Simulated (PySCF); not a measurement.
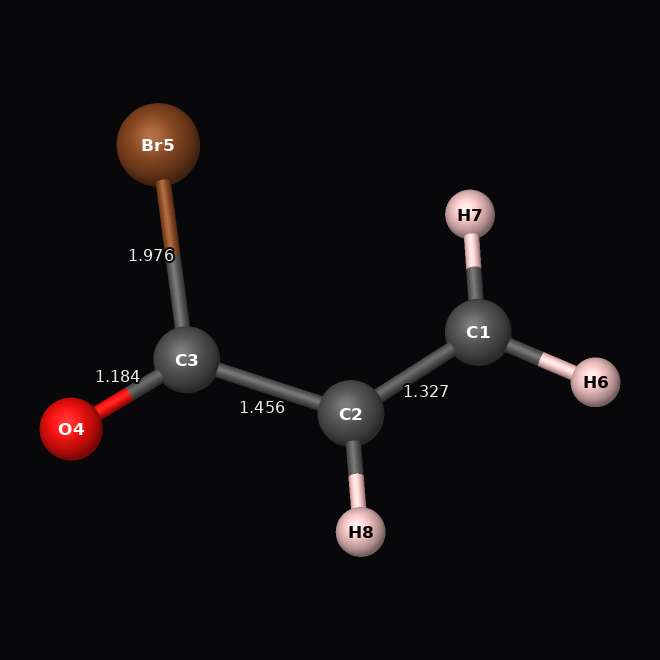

The numbers beside the sticks are distances in Å. Sticks don't show bond order. Computed geometry: GFN2-xTB optimisation. No frequency run is at hand to confirm it as a minimum.

**Which of the marked bonds are single, double, triple or aromatic?**

C1–C2 double; C2–C3 single; C3–O4 double; C3–Br5 single.

**Give the structure as SMILES.**

C=CC(=O)Br

Timing: the TDDFT CAM-B3LYP/def2-SVPD run behind this (8 atoms in its input) took 38 s of wall time on one thread (processor not recorded).
